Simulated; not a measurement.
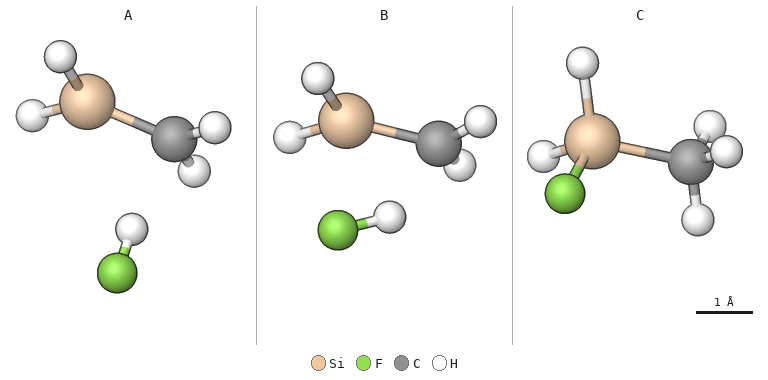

Three geometries of CH$_{5}$FSi: a saddle point and the two minima that it joins, in shuffled order. A ball-and-stick model, seen at a tilt. Sticks join atoms that are closer than about 1.2 times the sum of their covalent radii (a little more with hydrogen).

Stationary points at PBE0-D4/def2-TZVP, single-point energies with CCSD(T)/CBS, RPA@PBE, B2PLYP, wB97X-V, PBE-QIDH, SPW92 (LDA) (def2-TZVPP where no basis is named). The energies are electronic, without zero-point or thermal terms, and both ends are the minima reached downhill from the saddle, with any fragments still in contact. CCSD(T)/CBS stands for a frozen-core estimate: MP2 correlation extrapolated from def2-TZVPP and def2-QZVPP, CCSD(T) minus MP2 from the smaller set.

Question: Which frame is the transition state, what reaction does it lead through, and what barrier is to be expected?

Answer: Frame B is the saddle point. Counted by bonded pieces, C holds CH₅FSi and A holds CH₄Si + HF. From C over the saddle to A, a bond forms: F–H (3.09 → 1.02 → 0.94 Å). Bonds break: F–Si (1.60 → 2.21 → 3.42 Å), C–H (1.09 → 1.80 → 2.04 Å). The saddle has one imaginary mode, 313i cm⁻¹. With CCSD(T)/CBS the barrier is 87.0 kcal/mol from C and 7.1 kcal/mol from A, and A lies 79.9 kcal/mol above C. By Pauling bond orders of the changing bonds the saddle lies closer to A, the higher end, as Hammond's postulate suggests.

```
      level  barrier from C (kcal/mol)  barrier from A (kcal/mol)  A less C (kcal/mol)
CCSD(T)/CBS                       87.0                        7.1                 79.9
    RPA@PBE                       85.5                        7.2                 78.3
     B2PLYP                       86.0                        5.9                 80.1
    wB97X-V                       87.8                        4.0                 83.8
   PBE-QIDH                       88.3                        5.0                 83.2
SPW92 (LDA)                       75.0                       −1.9                 76.9
```

Against CCSD(T)/CBS, wB97X-V comes closest on the barrier from C (+0.8 kcal/mol) and SPW92 (LDA) misses most (−12.0 kcal/mol).

Cost: 18 of the runs behind this (inputs of 8 atoms) needed 0.5 to 37 s of wall time each (median 2.1 s), on 2 threads of Intel Xeon 6975P-C. Among them: wB97X-V/def2-TZVPP (3 runs), 2.7 to 3.2 s each; PBE0-D4/def2-TZVP vibrational analysis (3 runs), 32 to 37 s each. Launch command: `dft run in.yaml --threads 2 --pin off --events-out ev --progress --plain --max-ram 4352MiB`. Each time covers all that its run computed. The hosts were shared, and the program was a development build.
